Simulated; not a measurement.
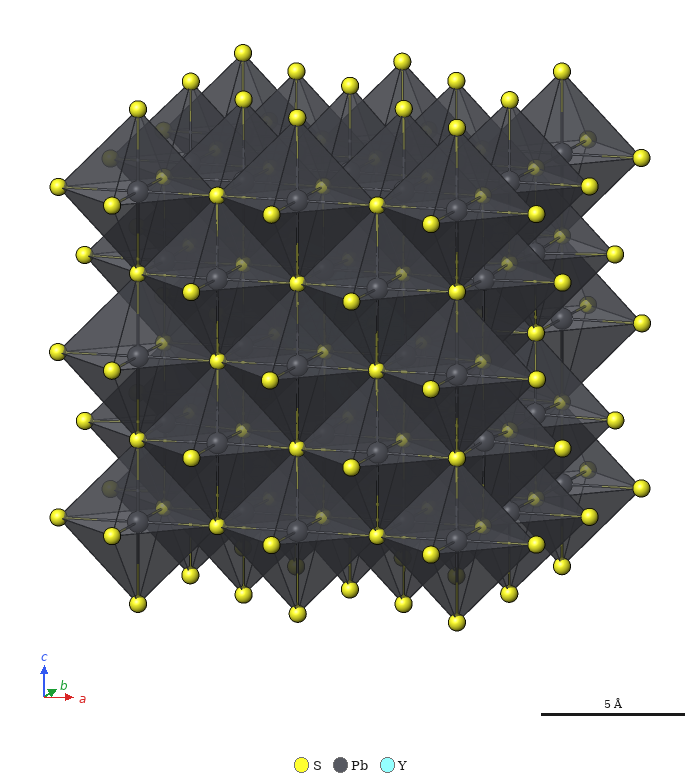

Fig. 1: The structure as given in the input (polyhedral view of the cell of the calculation, seen slightly off an axis; polyhedra are completed across the faces of the cell). An atom can appear more than once, as a periodic image.

**Single-point calculation of Pb$_{30}$YS$_{32}$ (charge +1) (part 1 of 2)**

Pb$_{30}$YS$_{32}$ (defect cell, 63 atoms in the cell, total charge +1), computed with DFT, r2SCAN, PAW, plane waves.

### Output
```
Pseudopotentials: kind: paw
Functional definition: r2SCAN
  parameter k0 = 0.174
  parameter k1 = 0.065
  parameter a1 = 4.9479
  exchange = r2scan_x(k0 = k0, k1 = k1, a1 = a1)
  correlation = r2scan_c
Crystal: 63 atoms, lattice volume = 1643.032 Å³
Basis set: ecut = 500 eV, 41851 PW (Γ), exchange–correlation on 360×360×360 points (64 copies of the dense FFT grid, shifted against one another)
Bands: 374, of which v1, the nominal top of the filled ones, is band 311 counted from 1 (310 counted from 0)
Symmetry: 1 space group operations
k-points: 1
Non-local potential: S, projectors of the file, l = 0: 2, l = 1: 2, l = 2: 2
Non-local potential: Pb, projectors of the file, l = 0: 2, l = 1: 2, l = 2: 2, l = 3: 2
Non-local potential: Y, projectors of the file, l = 0: 3, l = 1: 2, l = 2: 2, l = 3: 1
PAW form: soft (Blöchl's): semilocal exchange-correlation on the pseudo side does not see the compensation charge
PAW frozen core: S, regenerated for the run's functional (the file was generated under x = pbe(κ = 0.804, μ = 0.2195149727645171), c = pbe(β = 0.06672455060314922))
PAW frozen core: Pb, regenerated for the run's functional (the file was generated under x = pbe(κ = 0.804, μ = 0.2195149727645171), c = pbe(β = 0.06672455060314922))
PAW frozen core: Y, regenerated for the run's functional (the file was generated under x = pbe(κ = 0.804, μ = 0.2195149727645171), c = pbe(β = 0.06672455060314922))
PAW one-centre angular grid: S, 302 points (default); XC on 160 Gauss nodes
PAW one-centre angular grid: Pb, 590 points (default); XC on 160 Gauss nodes
PAW one-centre angular grid: Y, 590 points (default); XC on 160 Gauss nodes
Initial density: superposition of atomic densities (neutral atoms scaled as one to the charged cell's electrons: chi_scale 0, normalization atom), corrected by the library's trained network
Initial wavefunctions: pseudopotential atomic-orbital guess
Functional: x = r2scan, c = r2scan; τ floored in thin density (d = 2e-4 eV/Å³)
SCF iter   1: F=—  HF=-390524.540427 eV  |F-HF|=—  |Δ(HF+E_count)|=         —  Δρ=8.36e-3  dr2=9.68e-1  dr2_τ=8.54e-2  ethr=1.77e-3  ⟨swp⟩=6.0  Hψ=1432  notcnv=0  defer=35
preconditioner: auto → Resta (q_TF=auto, 2.321 Å⁻¹)  ε∞=3.4  [insulator: Δε(μ)=0.146 eV  Ē_g=14.763 eV  σ=0.010 eV  W_gap=1.00  n_scr=340 (ndim 8)  ℏωp=22.8 eV  f_vac=0.011  D(μ)=0.28/eV (n_scr^D=0)  ε∞_Penn≈3.4]
SCF iter   2: F=—  HF=-390524.600950 eV  |F-HF|=—  |Δ(HF+E_count)|=   6.05e-2  Δρ=3.46e-3  dr2=1.68e-1  dr2_τ=7.19e-3  ethr=1.56e-4  ⟨swp⟩=3.0  Hψ=748  notcnv=0  defer=55
SCF iter   3: F=—  HF=-390524.575770 eV  |F-HF|=—  |Δ(HF+E_count)|=   2.52e-2  Δρ=1.07e-3  dr2=3.72e-2  dr2_τ=1.51e-3  ethr=2.70e-5  ⟨swp⟩=3.0  Hψ=641  notcnv=0  defer=55
SCF iter   4: F=—  HF=-390524.577447 eV  |F-HF|=—  |Δ(HF+E_count)|=   1.68e-3  Δρ=5.15e-4  dr2=8.05e-3  dr2_τ=2.21e-4  ethr=5.99e-6  ⟨swp⟩=2.0  Hψ=430  notcnv=0  defer=55
SCF iter   5: F=—  HF=-390524.576134 eV  |F-HF|=—  |Δ(HF+E_count)|=   1.31e-3  Δρ=2.38e-4  dr2=1.99e-3  dr2_τ=5.97e-5  ethr=1.29e-6  ⟨swp⟩=2.0  Hψ=428  notcnv=0  defer=55
SCF iter   6: F=—  HF=-390524.577356 eV  |F-HF|=—  |Δ(HF+E_count)|=   1.22e-3  Δρ=8.00e-5  dr2=2.21e-4  dr2_τ=6.87e-6  ethr=3.19e-7  ⟨swp⟩=2.0  Hψ=436  notcnv=0  defer=55
SCF iter   7: F=—  HF=-390524.576123 eV  |F-HF|=—  |Δ(HF+E_count)|=   1.23e-3  Δρ=2.37e-5  dr2=1.46e-5  dr2_τ=4.98e-7  ethr=3.55e-8  ⟨swp⟩=2.0  Hψ=445  notcnv=0  defer=55
SCF iter   8: F=—  HF=-390524.577386 eV  |F-HF|=—  |Δ(HF+E_count)|=   1.26e-3  Δρ=1.40e-5  dr2=1.70e-5  dr2_τ=2.99e-7  ethr=2.35e-9  ⟨swp⟩=2.0  Hψ=530  notcnv=0  defer=55
SCF iter   9: F=—  HF=-390524.577385 eV  |F-HF|=—  |Δ(HF+E_count)|=   1.29e-6  Δρ=5.07e-6  dr2=6.30e-7  dr2_τ=1.53e-8  ethr=2.35e-9  ⟨swp⟩=2.0  Hψ=399  notcnv=0  defer=55
SCF iter  10: F=—  HF=-390524.577385 eV  |F-HF|=—  |Δ(HF+E_count)|=   2.62e-7  Δρ=1.90e-6  dr2=2.01e-7  dr2_τ=5.37e-9  ethr=1.01e-10  ⟨swp⟩=2.0  Hψ=449  notcnv=0  defer=55
SCF iter  11: F=—  HF=-390524.577385 eV  |F-HF|=—  |Δ(HF+E_count)|=   2.79e-8  Δρ=1.10e-6  dr2=1.02e-7  dr2_τ=1.85e-9  ethr=1.61e-11  ⟨swp⟩=13.0  Hψ=2127  notcnv=0
SCF iter  12: F=-390524.577385 eV  HF=-390524.577385 eV  |F-HF|=1.33e-8  |Δ(HF+E_count)|=   9.55e-9  Δρ=5.38e-7  dr2=2.14e-8  dr2_τ=5.38e-10  ethr=1.61e-11  ⟨swp⟩=4.0  Hψ=981  notcnv=0
SCF 1 converged in 12 iterations: F = -390524.577385 eV  dr2 = 2.14e-8
  greatest PAW one-centre occupation: 0.996 electrons in one spin orbital (limit 2), on the Y atom at site 62 (counted from 0), in its partial waves of l = 0
```

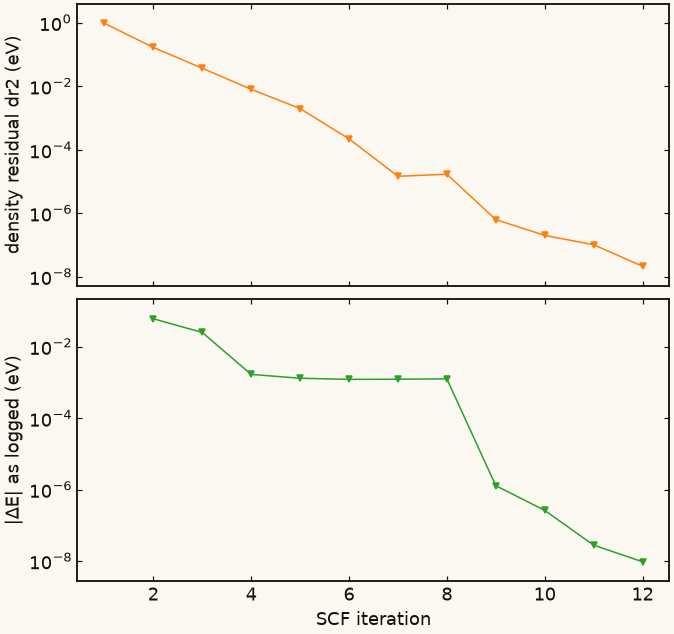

Fig. 2: Convergence of the self-consistent field: density residual dr2 and size of the energy change against the SCF iteration. The residual falls almost steadily, with no more than small rises.

```
NSCF: frozen V_eff on 1 k-points
SCF converged after 12 iterations
Free energy (F): -390524.577385 eV
Harris-Foulkes:  -390524.577385 eV  (|F-HF|=1.33e-8)
Internal energy: -390524.576848 eV  (E = F + TS)
E sigma→0 (E₀):  -390524.577117 eV
Entropy (-TS):   -0.000537 eV (-0.009 meV/atom)
Fermi energy:    7.690874 eV
--- Per-component energies (eV) ---
  E_band       = -2209.040911
  E_kinetic    = 12298.073350
  E_local      = -38513.271721  (includes V_loc(G=0)·N_el)
  E_nonlocal   = 11480.589640
  E_hartree    = 15021.343219
  E_xc         = -9364.115804
  E_vxc        = -7603.121554  (∫ρ·V_xc dr)
  E_paw        = -335280.219861  (= ΣΔE_a)
  E_vpaw       = -10381.005444  (= ΣTr[D̂ρ^β])
  E_aug_tail   = 0.000599  (compensation charges beyond the density's cutoff)
  E_vtau       = 467.003747  (kinetic-family band-sum trace: ∫τ·v_τ [+ j·A + Jᵃ·Aᵃ] dr)
  E_ewald      = -46192.274853
  E_core_change = 25.298583  (= ΣΔE_core)
  E_smearing   = -0.000537  (= −TS)
  E_closure    = 0.000000  (closes the sum)
  E_deformation_potential = 13.732093  (in the stress; not in F)
  Σ components = -390524.577385   (vs F -390524.577385, Δ=0.00e0)
--- Forces (eV/Å), atoms counted from 1 ---
  atom   1  S      0.02685916    -0.00315276    -0.00551768
  atom   2  S      0.02756421    -0.01125071     0.00646148
  atom   3  S      0.02251600     0.00365554    -0.00140676
  atom   4  S     -0.07132531     0.02409086     0.01249423
  atom   5  S     -0.02308027     0.00087958     0.00230801
  atom   6  S     -0.02733282     0.00244575    -0.00742128
  atom   7  S     -0.03186296    -0.00346606     0.00659285
  atom   8  S      0.06811283    -0.01172576    -0.01843188
  atom   9  S     -0.00674175     0.00905654    -0.00326260
  atom  10  S      0.00050442     0.08745883     0.01871835
  atom  11  S      0.00266042    -0.00746171     0.01321651
  atom  12  S      0.00222144    -0.08560766    -0.01536196
  atom  13  S      0.01026164     0.01829890     0.00013047
  atom  14  S      0.01192316    -0.03144875     0.00989707
  atom  15  S     -0.01113974    -0.01953538    -0.00399592
  atom  16  S     -0.02020853     0.01220403    -0.00615148
  atom  17  S     -0.00640357    -0.00540595     0.01496174
  atom  18  S      0.00696719     0.00129562    -0.00849602
  atom  19  S     -0.00472915     0.01498841     0.08039155
  atom  20  S     -0.00333610    -0.02151601    -0.08515474
  atom  21  S      0.00810509    -0.00025807     0.01649515
  atom  22  S     -0.00976226    -0.00395269    -0.01040562
  atom  23  S      0.01454665     0.01634275    -0.03155584
  atom  24  S     -0.01205448    -0.00797463     0.02256415
  atom  25  S      0.01717468     0.01790883     0.01832747
  atom  26  S      0.01651689     0.01885404    -0.00061333
  atom  27  S      0.01849902    -0.00980582     0.01173017
  atom  28  S      0.02634273    -0.01732176    -0.01935192
  atom  29  S     -0.02009157     0.01297328     0.01312163
  atom  30  S     -0.01936927     0.00306264    -0.01195059
  atom  31  S     -0.02196039    -0.00643692     0.00328450
  atom  32  S     -0.01998189    -0.01702634    -0.01158318
  atom  33  Pb    -0.00031242    -0.00744349     0.01092287
  atom  34  Pb    -0.00258945    -0.00069831    -0.02190190
  atom  35  Pb     0.01273277     0.00643854     0.01327070
  atom  36  Pb    -0.00267616     0.01126809     0.00356235
  atom  37  Pb    -0.01101574    -0.00904331    -0.01344463
  atom  38  Pb     0.00170554    -0.00947842    -0.00954200
  atom  39  Pb    -0.01850708     0.00420946     0.00968648
  atom  40  Pb    -0.04757805     0.00122088    -0.01576202
  atom  41  Pb    -0.01959338     0.00325458    -0.01305534
  atom  42  Pb    -0.04231602     0.01146426     0.01578134
  atom  43  Pb     0.01160149    -0.00525374     0.00135347
  atom  44  Pb     0.04715763     0.01253912    -0.00825463
  atom  45  Pb     0.02542570     0.00593252    -0.01049261
  atom  46  Pb     0.05066234    -0.01032984     0.01309612
  atom  47  Pb    -0.01405417     0.01070548     0.00212513
  atom  48  Pb    -0.02016381     0.00238633     0.00262495
  atom  49  Pb    -0.05651504    -0.01355465     0.00769819
  atom  50  Pb    -0.04234009    -0.00431914     0.00271452
  atom  51  Pb     0.02372176     0.00424264    -0.00422167
  atom  52  Pb     0.02345700    -0.00741489     0.00824835
  atom  53  Pb     0.05674233    -0.00207845     0.01180453
  atom  54  Pb     0.04588566     0.00641919    -0.01282139
  atom  55  Pb     0.00439187     0.02146653     0.00885178
  atom  56  Pb    -0.00057170     0.00797873    -0.02549301
  atom  57  Pb     0.00680653    -0.03370520     0.01049378
  atom  58  Pb    -0.02076702     0.01181336    -0.00768126
  atom  59  Pb    -0.00391386    -0.02140987    -0.01434787
  atom  60  Pb     0.00413805    -0.00314466     0.01073755
  atom  61  Pb    -0.00518260     0.01102243    -0.00824822
  atom  62  Pb     0.01382767     0.01020054     0.02007503
  atom  63  Y      0.00844479     0.00510975     0.00219418
  max |Σ_I F_I| component: 3.29e-5 eV/Å
--- Charged-cell corrections in eV (Makov–Payne, q = +1.000 e, ε = 170.000) ---
  F (periodic)     = -390524.577385  (uncorrected; the corrections below are reported, never added to it)
  E_corr1          = +0.010183  (monopole, q²α_M/2εL)
  F Makov-Payne    = -390524.567201  (F + E_corr1; no measured alignment; for a localised charge, not one spread in a band: unchecked)
--- Band table (eV) ---
```

Timing: the r2SCAN single point behind this (63 atoms in its input) took 8.7 s on one NVIDIA H100 GPU, with 4 threads of AMD EPYC 7R13. Launch command: `dft run in.yaml --threads 4 --pin off --max-ram 42750MiB --runs-dir r --events-out ev --progress --plain --backend cuda --devices 0, --max-vram 37GiB`. The host was shared, so the time is rough. The program was a development build.
